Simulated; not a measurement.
# Calculations on Si2H8O

**1. Relaxation**

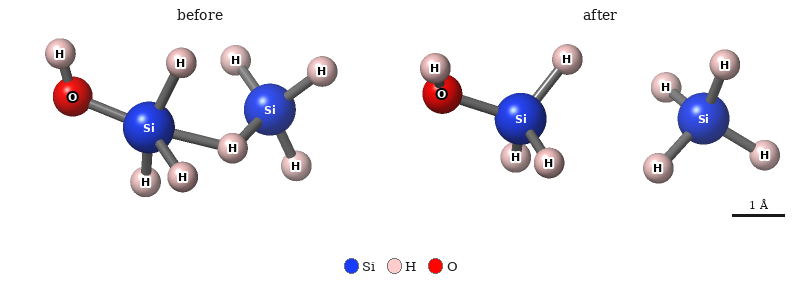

The structure of Si2H8O (started from a transition state, displaced along its imaginary mode) before (left) and after (right) a relaxation, at one scale.

The picture is a ball-and-stick view, seen at a tilt.

The calculation used an electronic-structure code, RKS PBE0-D4/def2-TZVP. (force threshold 0.005 eV/Å; at most 200 steps)

Question: What changed between the two?

Answer: The energy falls by 1.778 eV in 34 accepted moves (37 points after the start). Largest force component: 1.2 eV/Å at the start, 0.0017 eV/Å at the end. The line search rejected the trial steps at points 10, 12, 24 of the run, counted from 0. The forces were under the threshold at step 31 (counted from 0), but the run went on from there. The largest move after the best rigid fit is that of an H atom, 1.36 Å. By element the largest moves are H 1.36 Å, O 0.93 Å, Si 0.70 Å. Near-neighbour distances that change, for instance: H–Si 1.689 → 2.947 Å, Si–Si 2.672 → 3.837 Å, H–Si 1.588 → 1.490 Å, H–Si 1.555 → 1.480 Å. Bonds break, among them: H–Si (1.69 → 2.95 Å). Among the angles between lasting bonds that change: H–Si–H 153.1° → 109.8°, O–Si–H 138.4° → 111.6°, H–Si–H 94.0° → 110.2°.

**2. Relaxation**

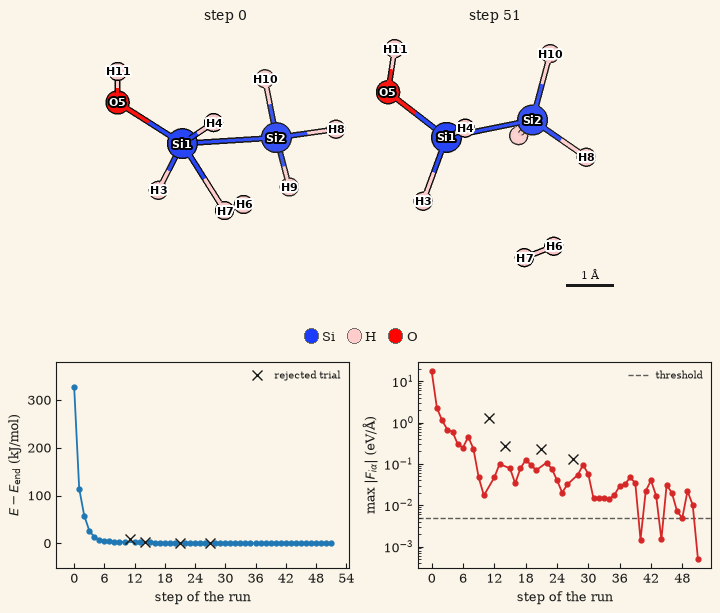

First and last geometry of a relaxation of Si2H8O (started from a transition state, displaced along its imaginary mode), with the history of the run. The picture is a ball-and-stick view, seen at a tilt.

The calculation used RKS PBE0-D4/def2-TZVP. Settings: force threshold 0.005 eV/Å; at most 200 steps.

> What do the curves and the structures tell?

It converged. The largest moves after the best rigid fit, 1.51 Å, are those of H6 and H9. Largest moves by element: H 1.51 Å, O 0.64 Å, Si 0.50 Å. Among the contacts that change: Si1–H7 1.786 → 3.387 Å, Si1–H6 1.881 → 3.477 Å, Si2–H6 2.178 → 3.689 Å, H6–H7 0.532 → 0.747 Å. Among the angles between lasting bonds that change: H3–Si1–H4 153.9° → 108.6°, Si2–Si1–O5 136.3° → 111.7°, Si2–Si1–H3 90.9° → 111.1°. After 47 accepted moves (51 points after the start) the energy has fallen by 327.6 kJ/mol. The largest force component goes from 18 to 0.0005 eV/Å. The line search rejected the trial steps at points 11, 14, 21, 27 of the run, counted from 0. The forces were under the threshold at step 40 (counted from 0), but the run went on from there. Cost: 83 s on 4 threads of Arm Neoverse V1, with other jobs on the host.

**3. Reaction**

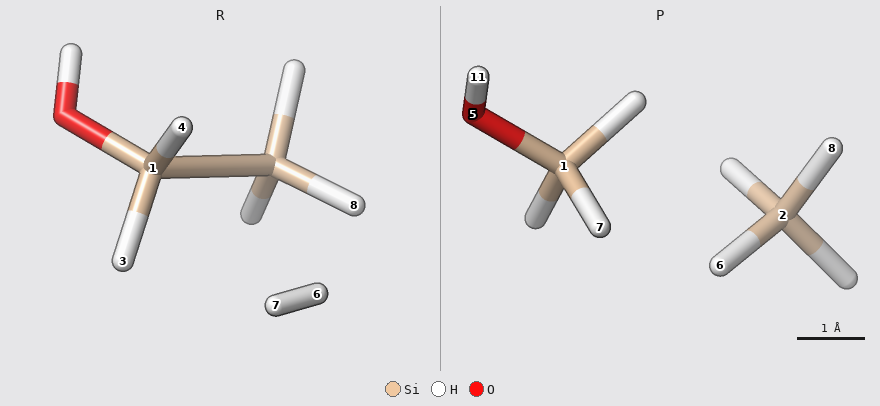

Reactant (R) and product (P) of one elementary step of Si$_{2}$H$_{8}$O. A stick model, seen at a tilt.

Stationary points at PBE0-D4/def2-TZVP, single-point energies with CCSD(T)/CBS, wB97X-V, RPA@PBE (def2-TZVPP where no basis is named). The energies are electronic, without zero-point or thermal terms, and both ends are the minima reached downhill from the saddle, with any fragments still in contact. CCSD(T)/CBS stands for a frozen-core estimate: MP2 correlation extrapolated from def2-TZVPP and def2-QZVPP, CCSD(T) minus MP2 from the smaller set.

**What is the transition state like, and how high is the barrier?**

Counted by bonded pieces, R holds H₂ + Si₂H₆O and P holds SiH₄ + SiH₄O. From R over the saddle to P, bonds form: H–Si (3.39 → 1.66 → 1.49 Å), H–Si (3.69 → 1.86 → 1.49 Å). Bonds break: Si–Si (2.35 → 2.54 → 3.84 Å), H–H (0.75 → 1.04 → 2.77 Å). The saddle has one imaginary mode, 1089i cm⁻¹. With CCSD(T)/CBS the barrier is 53.9 kcal/mol from R and 61.0 kcal/mol from P, and P lies 7.1 kcal/mol below R.

```csv
level,barrier from R (kcal/mol),barrier from P (kcal/mol),P less R (kcal/mol)
CCSD(T)/CBS,53.9,61.0,−7.1
wB97X-V,54.0,61.3,−7.3
RPA@PBE,55.1,63.8,−8.6
```

Against CCSD(T)/CBS, wB97X-V comes closest on the barrier from R (+0.1 kcal/mol) and RPA@PBE misses most (+1.2 kcal/mol).

The saddle point in the same view, with dashed sticks for the bonds that form or break:

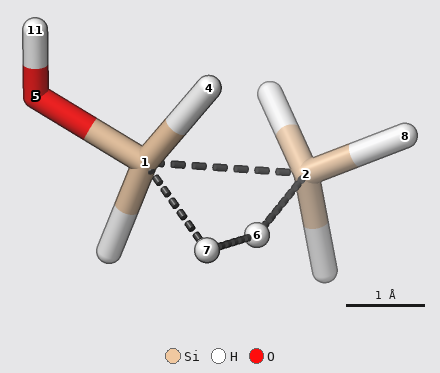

Limits of the set-up: the start holds two separate molecules, 2.9 Å apart at their closest, whose relative position is a soft coordinate.

**4. Path**

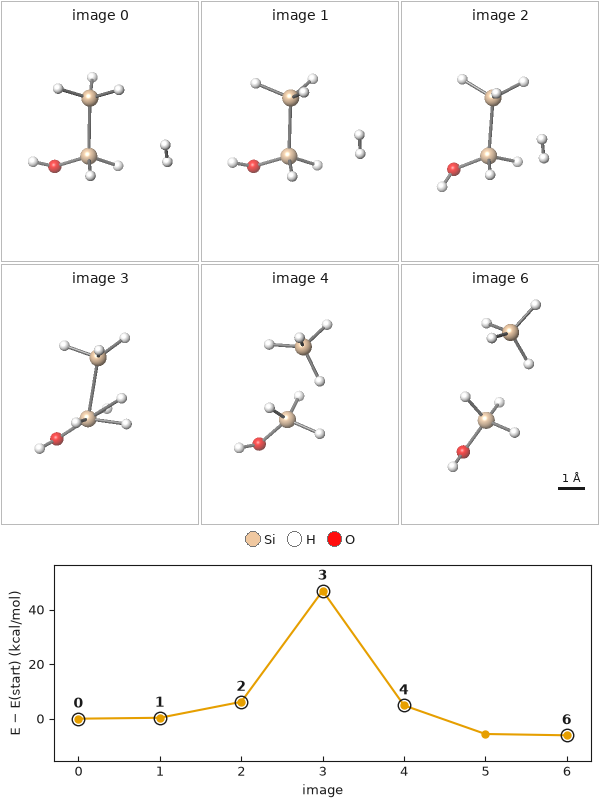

NEB run on Si₂H₈O, made up of Si2H6O and H₂. Images are numbered from 0 (start) to 6 (end). A ball-and-stick model, seen from a free direction.

The calculation used an electronic-structure code, RKS PBE0-D4/def2-SVP. Settings: 5 movable images; climbing image.

Read off the barrier and say what moves.

Breaking: H–H (0.75 → 2.77 Å), Si–Si (2.35 → 3.84 Å). Forming: 2 H–Si (3.39–3.69 → 1.49 Å). Forward barrier 46.9 kcal/mol, backward barrier 53.0 kcal/mol, with image 3 at the top; the reaction energy is −6.1 kcal/mol. The band converged in 18 iterations. The largest component of the band force went from 4.3 to 0.028 eV/Å. The climbing image converged on the top of the path. The largest force component is 0.53 eV/Å at the start and 0.37 eV/Å at the end; unless such forces sit on atoms held in place, that end is no minimum, and the barrier measured from it can be far off.

Limits of the set-up: the start holds two separate molecules, 2.9 Å apart at their closest, whose relative position is a soft coordinate.
